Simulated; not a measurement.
# Simulated STM of Ag(511), part 2 of 3

Wanted: filled- and empty-state images of Ag(511).

Plane-wave DFT, PBEsol, built-in PAW (the session's first sound run).

So far, work function, upper face (eV): step 2 (relaxing the slab) 4.32.

### Step 3. Band densities for the images

This step: plane-wave DFT, PBEsol, built-in PAW; Tersoff-Hamann images.

In the Tersoff-Hamann model the current follows the density of the states between the Fermi level and the bias, at the tip's place. That density is a faint tail, so the mesh is dense, empty bands are added and converged tightly, and narrow windows give the spectrum.

File input.yaml:

```yaml
crystal:
  lattice:
    - [2.89206674, 0.0, 0.0]
    - [-1.44603337, 7.51380979, 0.0]
    - [0.0, 0.0, 24.87120867]
  atoms:
    - { symbol: Ag, position: [0.555555555, 0.11111111, 0.3417606323] }
    - { symbol: Ag, position: [0.74074074, 0.48148148, 0.3734085058] }
    - { symbol: Ag, position: [0.925925925, 0.85185185, 0.4050563794] }
    - { symbol: Ag, position: [0.1110487048, 0.2216765545, 0.4331240421] }
    - { symbol: Ag, position: [0.2969414897, 0.593866248, 0.4646635149] }
    - { symbol: Ag, position: [0.4840195383, 0.9677924433, 0.4979506971] }
    - { symbol: Ag, position: [0.6664863713, 0.3322731371, 0.5270484496] }
    - { symbol: Ag, position: [0.8528270766, 0.7055360916, 0.5568200599] }
    - { symbol: Ag, position: [0.0424052937, 0.0840602218, 0.5927563689] }
    - { symbol: Ag, position: [0.2250476882, 0.4497484431, 0.6180982829] }
    - { symbol: Ag, position: [0.4081401304, 0.8155118213, 0.6462076738] }
kpoints:
  mp_grid: { grid: [22, 8, 1] }
hamiltonian:
  xc: pbesol
scf:
  occupations: { method: fermi_dirac, width: 0.05 }
  convergence: { dr2_threshold: 1.0e-09 }
  n_extra_bands: 23
efield:
  axis: 3
  dipole_correction: true
  ramp_position: 0.97
  ramp_width: 0.06
output:
  band_densities:
    - { e_range: [-0.05, 0] }
    - { e_range: [-0.4, 0] }
    - { e_range: [-1.2, 0] }
    - { e_range: [0, 0.05] }
    - { e_range: [0, 0.4] }
    - { e_range: [0, 1.2] }
    - { e_range: [-2.0, -1.8] }
    - { e_range: [-1.8, -1.6] }
    - { e_range: [-1.6, -1.4] }
    - { e_range: [-1.4, -1.2] }
    - { e_range: [-1.2, -1.0] }
    - { e_range: [-1.0, -0.8] }
    - { e_range: [-0.8, -0.6] }
    - { e_range: [-0.6, -0.4] }
    - { e_range: [-0.4, -0.2] }
    - { e_range: [-0.2, 0.0] }
    - { e_range: [0.0, 0.2] }
    - { e_range: [0.2, 0.4] }
    - { e_range: [0.4, 0.6] }
    - { e_range: [0.6, 0.8] }
    - { e_range: [0.8, 1.0] }
    - { e_range: [1.0, 1.2] }
    - { e_range: [1.2, 1.4] }
    - { e_range: [1.4, 1.6] }
    - { e_range: [1.6, 1.8] }
    - { e_range: [1.8, 2.0] }
  band_residual_tolerance: 0.0001
  dos: { projected: true, e_range: [-5, 4] }
  write_potential: true
  write_density: true
  volumetric_format: npy
```

Run with:

```sh
$ dft run input.yaml --threads 4 --pin off --max-ram 6144MiB --backend cpu --events-out ev --progress --plain --runs-dir out
```

Numbers of over 12 decimals in the logs are rounded to 6 here.

The log of the run:

```text
[...]
Crystal: 11 atoms, lattice volume = 540.462 Å³
Basis set: ecut = 420 eV, 10591 PW (Γ)
Bands: 128, of which v1, the nominal top of the filled ones, is band 105 counted from 1 (104 counted from 0)
Symmetry: 1 space group operations
[...]
k-points: 90 of 176 (time reversal used)
[...]
SCF iter   1: F=—  HF=-82741.523007 eV  |F-HF|=—  |Δ(HF+E_count)|=         —  Δρ=5.25e-3  dr2=1.42e-1  ethr=1.77e-3  p=-0.009 e·Å  D=-3.01e-3 V/Å  ΔV_dip=0.07 eV  dr2_dipole=7.74e-4  V_vac-E_F(+/−)=4.34/4.26 eV  ⟨swp⟩=7.2  Hψ=47834  notcnv=0  defer=770
[...]
SCF iter  10: F=-82741.493723 eV  HF=-82741.493723 eV  |F-HF|=1.02e-10  |Δ(HF+E_count)|=  8.88e-10  Δρ=2.11e-7  dr2=2.42e-10  ethr=1.00e-12  p=-0.007 e·Å  D=-2.41e-3 V/Å  ΔV_dip=0.06 eV  dr2_dipole=3.42e-12  V_vac-E_F(+/−)=4.34/4.28 eV  ⟨swp⟩=19.9  Hψ=54281  notcnv=0
SCF 1 converged in 10 iterations: F = -82741.493723 eV  dr2 = 2.42e-10
[...]
WARN: The output density's exchange-correlation potential varies sharply where the density is thin. Do not read a vacuum level from v_tot or v_xc, or from such a field of the output density. On a cell that repeats whose density bears no net charge and no dipole along the vacuum's axis use v_es (v_loc + v_h of the components); under efield.dipole_correction with no amplitude use v_es + v_field, which holds any externa [...]
SCF converged after 10 iterations
Free energy (F): -82741.493723 eV
[...]
Internal energy: -82741.465857 eV  (E = F + TS)
E sigma→0 (E₀):  -82741.479790 eV
Entropy (-TS):   -0.027866 eV (-2.533 meV/atom)
Fermi energy:    3.176049 eV
Dipole field:    D = -0.002410 V/Å  (p = -0.007199 e·Å, saw-weighted, corrected)
Work function:   Φ+ = 4.3365 eV   Φ− = 4.2766 eV
[...]
--- Band table (eV; the first three rows and the last of 90) ---
  k-point 0: bands = [... 101 lower, 0.4274, 0.4950, 0.7132, 1.5172, 1.7525, 2.3377, 3.3505, 3.5971, ... 19 higher]
  k-point 1: bands = [... 101 lower, 0.4005, 0.4739, 0.9813, 1.2635, 2.1471, 2.4675, 3.0285, 4.0439, ... 19 higher]
  k-point 2: bands = [... 101 lower, 0.3311, 0.4072, 0.7974, 1.8568, 1.9778, 2.9192, 3.2525, 4.0768, ... 19 higher]
  k-point 89: bands = [... 101 lower, 3.3212, 3.8698, 4.0505, 4.0847, 4.6118, 5.2027, 5.3677, 6.0611, ... 19 higher]
--- Band densities, each state counted as filled ---
  window                                       electrons  max residual (eV)  cut levels
  e_range: [-0.05, 0]                           0.204545             4.0e-6           0
  e_range: [-0.4, 0]                            1.125000             4.0e-6           0
  e_range: [-1.2, 0]                            3.318182             4.0e-6           0
  e_range: [0, 0.05]                            0.204545             4.8e-6           0
  e_range: [0, 0.4]                             1.375000             2.3e-5           0
  e_range: [0, 1.2]                             4.045455             3.6e-5           0
  e_range: [-2, -1.8]                           0.522727             1.1e-6           0
  e_range: [-1.8, -1.6]                         0.534091             1.1e-6           0
  e_range: [-1.6, -1.4]                         0.465909             1.1e-6           0
  e_range: [-1.4, -1.2]                         0.613636             1.0e-6           0
  e_range: [-1.2, -1]                           0.454545             1.1e-6           0
  e_range: [-1, -0.8]                           0.556818             1.1e-6           0
  e_range: [-0.8, -0.6]                         0.522727             1.0e-6           0
  e_range: [-0.6, -0.4]                         0.659091             1.1e-6           0
  e_range: [-0.4, -0.2]                         0.500000             9.9e-7           0
  e_range: [-0.2, 0]                            0.625000             4.0e-6           0
  e_range: [0, 0.2]                             0.647727             2.2e-5           0
  e_range: [0.2, 0.4]                           0.727273             2.3e-5           0
  e_range: [0.4, 0.6]                           0.625000             3.6e-5           0
  e_range: [0.6, 0.8]                           0.681818             2.4e-5           0
  e_range: [0.8, 1]                             0.818182             3.4e-5           0
  e_range: [1, 1.2]                             0.545455             2.0e-5           0
  e_range: [1.2, 1.4]                           0.795455             1.7e-5           0
  e_range: [1.4, 1.6]                           0.659091             2.9e-5           0
  e_range: [1.6, 1.8]                           0.647727             2.2e-5           0
  e_range: [1.8, 2]                             0.806818             1.8e-5           0
```

Run time: 2.5 min. Hardware: 4 threads of INTEL XEON PLATINUM 8581C at 2.10GHz (Emerald Rapids), shared host; peak memory 6 GiB; 9.9 min of CPU time.

The column dr2 measures how far the density is from self-consistency, as an energy; F and HF (Harris–Foulkes) agree once it is small.

This step gave:

| Quantity | Value |
| --- | --- |
| energy at zero smearing | -82741.4798 eV |
| work function, upper face | 4.337 eV |
| work function, lower face | 4.277 eV |
| dipole along the normal | -0.007199 e·Å |
| decay constant at -0.05 V | 1.082 Å⁻¹ |
| decay constant at -0.4 V | 1.105 Å⁻¹ |
| decay constant at -1.2 V | 1.145 Å⁻¹ |
| decay constant at +0.05 V | 1.097 Å⁻¹ |
| decay constant at +0.4 V | 1.079 Å⁻¹ |
| decay constant at +1.2 V | 1.064 Å⁻¹ |
| step between the vacuum levels | 0.05995 eV |

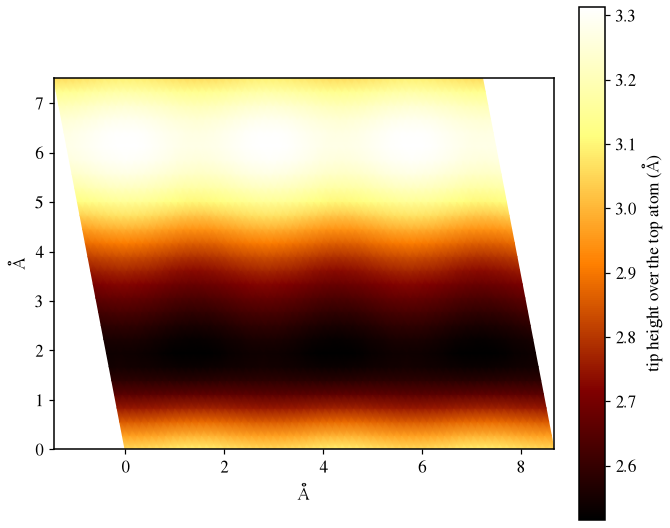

Tip height over the top atom over a1 and a2. Constant current at the density 1.711e-05 e/Å^3, sample bias +0.05 V. The cell is repeated, with its origin at the lower left corner.

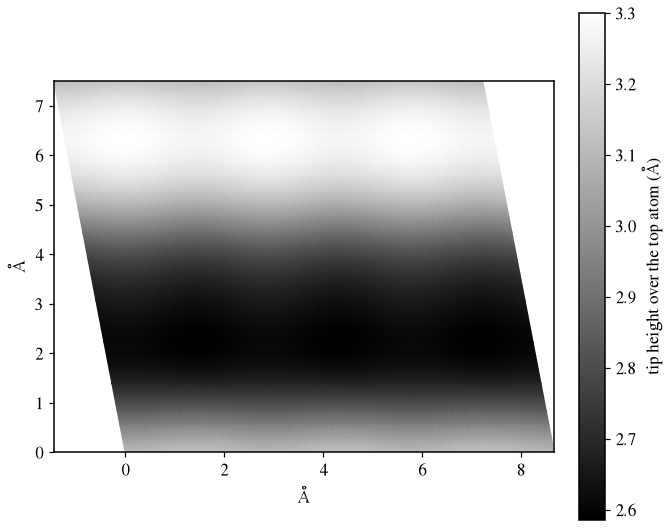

Tip height over the top atom over a1 and a2. Constant current at the density 1.001e-04 e/Å^3, sample bias +0.4 V. The cell is repeated, with its origin at the lower left corner.

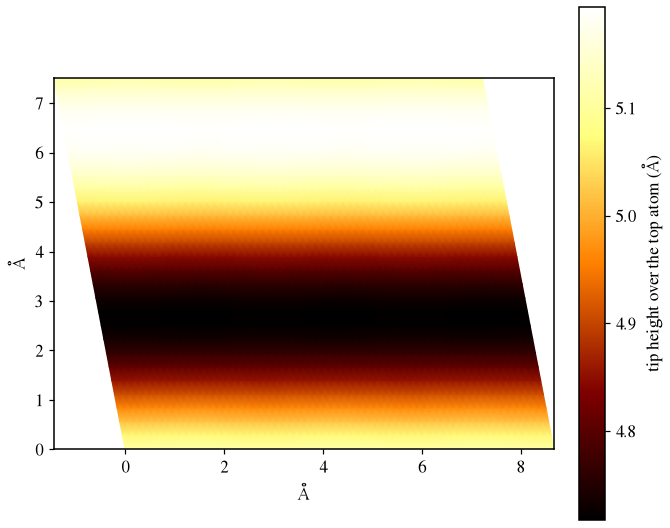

Tip height over the top atom over a1 and a2. Constant current at the density 1.338e-06 e/Å^3, sample bias +0.4 V. The cell is repeated, with its origin at the lower left corner.

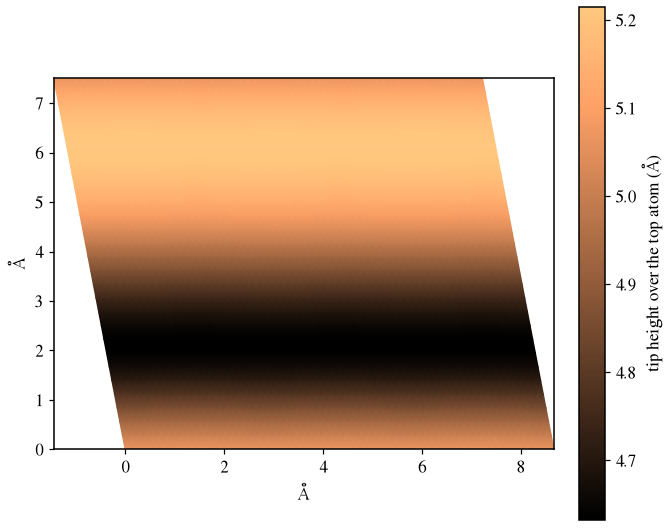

Tip height over the top atom over a1 and a2. Constant current at the density 4.375e-06 e/Å^3, sample bias +1.2 V. The cell is repeated, with its origin at the lower left corner.

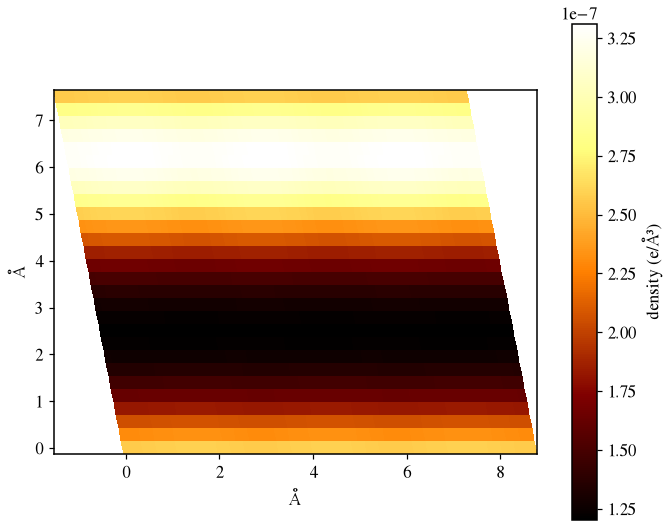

Density over a1 and a2. Constant height 5 Å over the top atom, sample bias +0.05 V. The cell is repeated, with its origin at the lower left corner.

The local density of states 4 A over the top atom by energy, zero at the Fermi level; values in e/(Å³ eV):

| energy (eV) | mean over the cell | over Ag (atom 11) |
| --- | --- | --- |
| -1.90 | 3.7e-6 | 7.0e-6 |
| -1.70 | 3.9e-6 | 7.7e-6 |
| -1.50 | 2.9e-6 | 5.3e-6 |
| -1.30 | 5.2e-6 | 1.1e-5 |
| -1.10 | 4.8e-6 | 9.4e-6 |
| -0.90 | 8.7e-6 | 1.8e-5 |
| -0.70 | 7.8e-6 | 1.4e-5 |
| -0.50 | 1.1e-5 | 2.2e-5 |
| -0.30 | 1.7e-5 | 3.1e-5 |
| -0.10 | 2.5e-5 | 4.4e-5 |
| -0.03 | 4.1e-5 | 7.1e-5 |
| 0.03 | 3.9e-5 | 6.9e-5 |
| 0.10 | 2.4e-5 | 4.1e-5 |
| 0.30 | 3.6e-5 | 6.0e-5 |
| 0.50 | 2.3e-5 | 4.2e-5 |
| 0.70 | 3.4e-5 | 5.8e-5 |
| 0.90 | 3.9e-5 | 7.0e-5 |
| 1.10 | 3.3e-5 | 5.8e-5 |
| 1.30 | 1.0e-4 | 1.8e-4 |
| 1.50 | 1.5e-4 | 2.6e-4 |
| 1.70 | 8.5e-5 | 1.4e-4 |
| 1.90 | 1.6e-4 | 2.8e-4 |

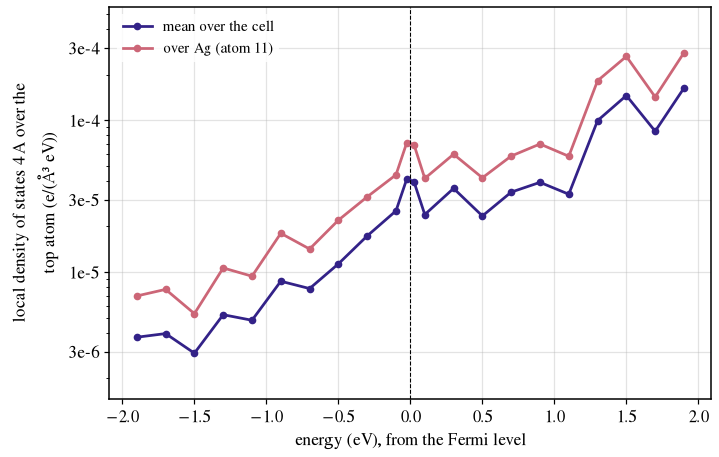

Local density of states 4 A over the top atom against energy.

States from 0 to 0.05 eV. The planar mean of the window's density by height over the top atom:

| height over the top atom (Å) | planar mean of the window's density (e/Å³) |
| --- | --- |
| 1.50 | 3.3e-4 |
| 1.75 | 2.1e-4 |
| 2.00 | 1.3e-4 |
| 2.25 | 8.1e-5 |
| 2.50 | 4.9e-5 |
| 2.75 | 2.9e-5 |
| 3.00 | 1.7e-5 |
| 3.25 | 1.0e-5 |
| 3.50 | 5.9e-6 |
| 3.75 | 3.4e-6 |
| 4.00 | 2.0e-6 |
| 4.25 | 1.1e-6 |
| 4.50 | 6.5e-7 |
| 4.75 | 3.7e-7 |
| 5.00 | 2.1e-7 |
| 5.25 | 1.2e-7 |
| 5.50 | 6.9e-8 |
| 5.75 | 4.0e-8 |
| 6.00 | 2.3e-8 |
| 6.25 | 1.3e-8 |
| 6.50 | 7.3e-9 |
| 6.75 | 4.1e-9 |
| 7.00 | 2.3e-9 |

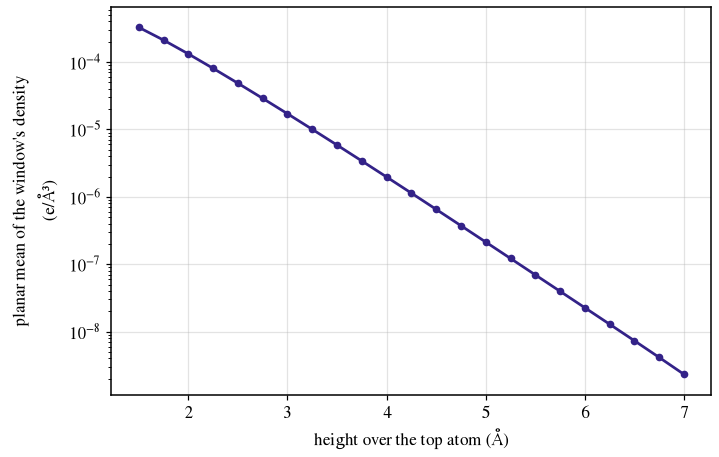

Planar mean of the window's density, plotted against height over the top atom.

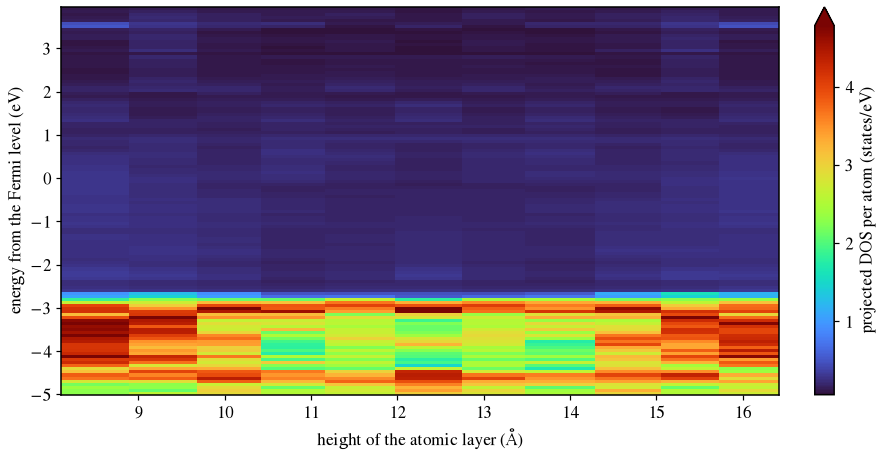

Projected DOS per atom over height of the atomic layer and energy from the Fermi level. Layers: Ag Ag Ag Ag Ag Ag Ag Ag Ag Ag Ag from below.

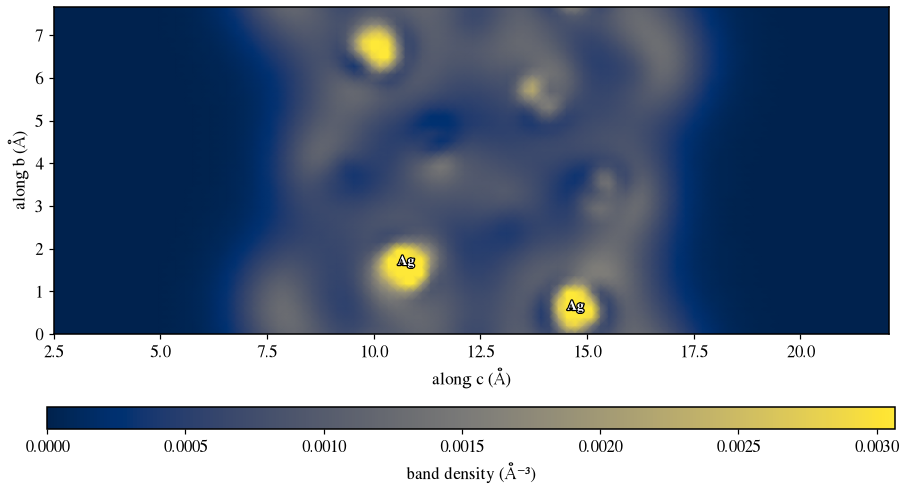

Band density in the cb plane at fractional x = 0.042, with atoms of Ag within 0.2 Å of it. The far vacuum is left out of the map.

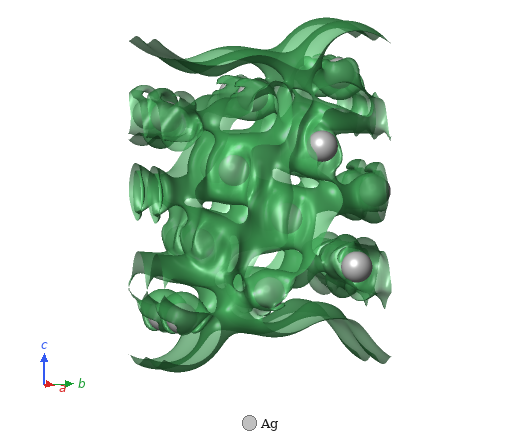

Surface of band density = 7.2e-4 Å⁻³, which holds about 70 % of the integral of its size. 2×1×1 cells are drawn.

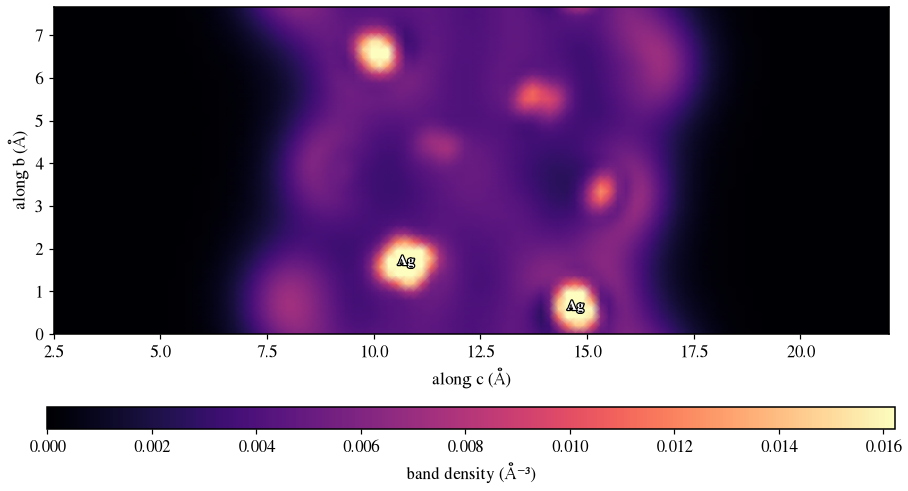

Band density in the cb plane at fractional x = 0.042, with atoms of Ag within 0.2 Å of it. The far vacuum is left out of the map.

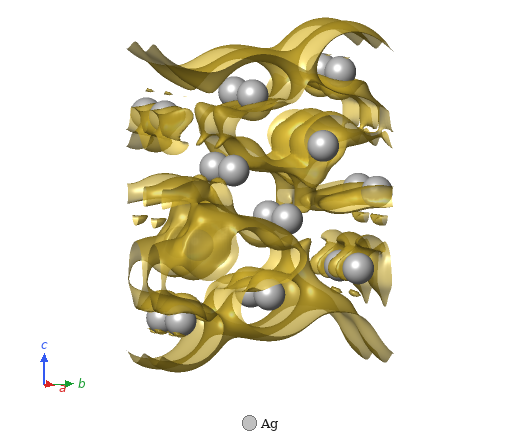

Surface of band density = 0.0041 Å⁻³, which holds about 70 % of the integral of its size. 2×1×1 cells are drawn.

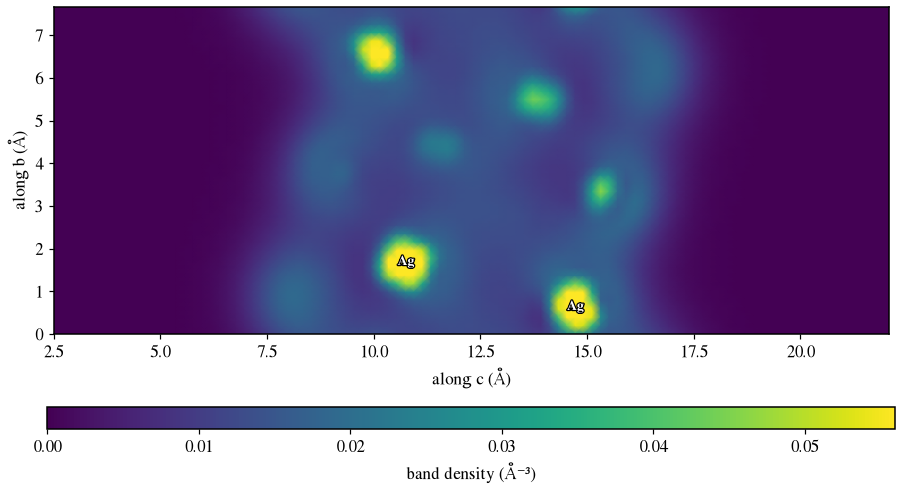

Band density in the cb plane at fractional x = 0.042, with atoms of Ag within 0.2 Å of it. The far vacuum is left out of the map.

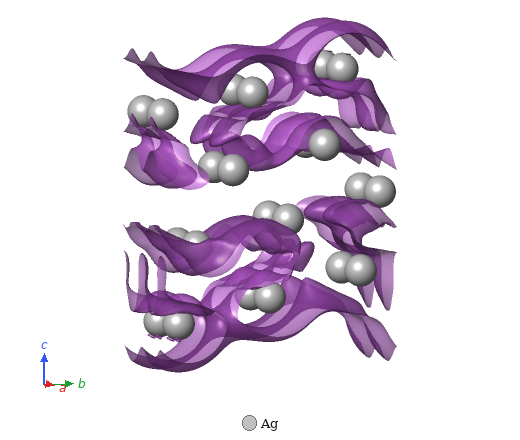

Surface of band density = 0.012 Å⁻³, which holds about 70 % of the integral of its size. 2×1×1 cells are drawn.

By hand: a state at energy E under a flat barrier decays with κ = 0.512 √(barrier in eV) Å⁻¹. For the window at +0.05 V the mean barrier is 4.34 − (+0.03) = 4.31 eV, so κ = 1.06 Å⁻¹ for states at the zone centre; the fit gives 1.10 Å⁻¹. It is larger, as for states with momentum along the surface, which decay faster.

Over the biases and setpoints the corrugation runs from 0.46 to 0.87 Å.

(Part 2 of 3 ends here.)

[Logs are printed without paths, hosts, clocks, repeated set-up lines and the standing remarks that a program may print on its own settings, such as how far it seeks lower states.]

[Hosts, paths, dates, database ids (printed as entryN), source tags and the programs' standing remarks are cut or masked in the printed files.]
